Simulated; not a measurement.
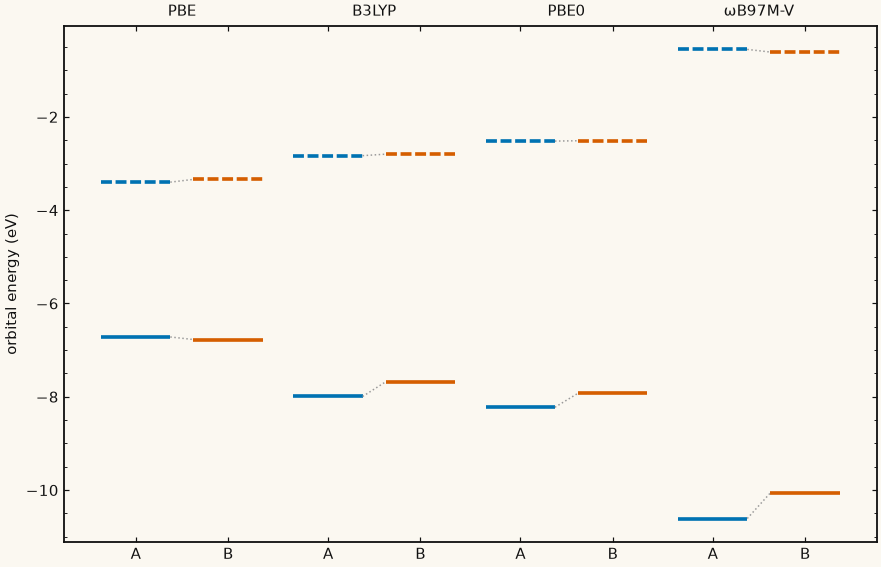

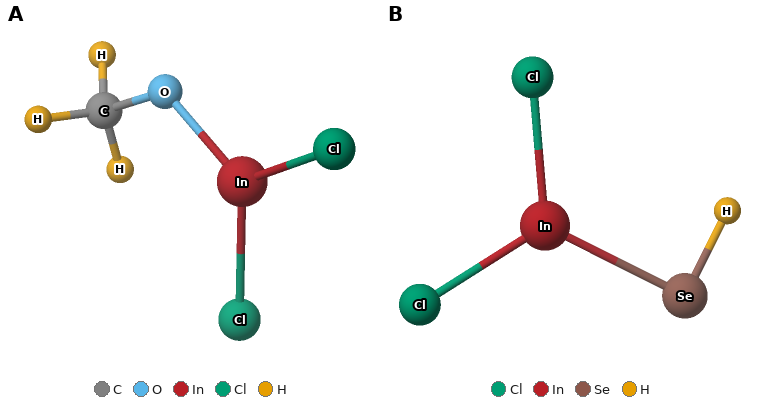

One change: A, CH₃Cl₂InO (SMILES C[O][In]([Cl])[Cl]), becomes B, InHSeCl₂ (SMILES [Cl][In]([Cl])[SeH]). CH₃O (bound through O) on In is replaced by SeH. HOMO (solid) and LUMO (dashed) computed in def2-TZVPP at PBE0-D4/def2-TZVP geometries, both minima by their frequencies, gas phase.

What does the change do to HOMO and LUMO?

PBE: the HOMO falls by 0.05 eV, the LUMO rises by 0.06 eV, and the separation goes from 3.32 to 3.43 eV. B3LYP: the HOMO rises by 0.31 eV, the LUMO rises by 0.03 eV, and the separation goes from 5.16 to 4.88 eV. PBE0: the HOMO rises by 0.30 eV, the LUMO hardly moves, and the separation goes from 5.71 to 5.41 eV. ωB97M-V: the HOMO rises by 0.55 eV, the LUMO falls by 0.06 eV, and the separation goes from 10.05 to 9.45 eV.

Do the functionals agree on the effect?

Not on every direction; the HOMO shift lies between −0.05 and 0.55 eV and the LUMO shift between −0.06 and 0.06 eV, while the separations themselves differ by up to 6.7 eV between functionals.

Known limits of this run: core potentials past krypton; spin-orbit coupling is left out, and with In it can shift these values; one conformer of each flexible molecule.
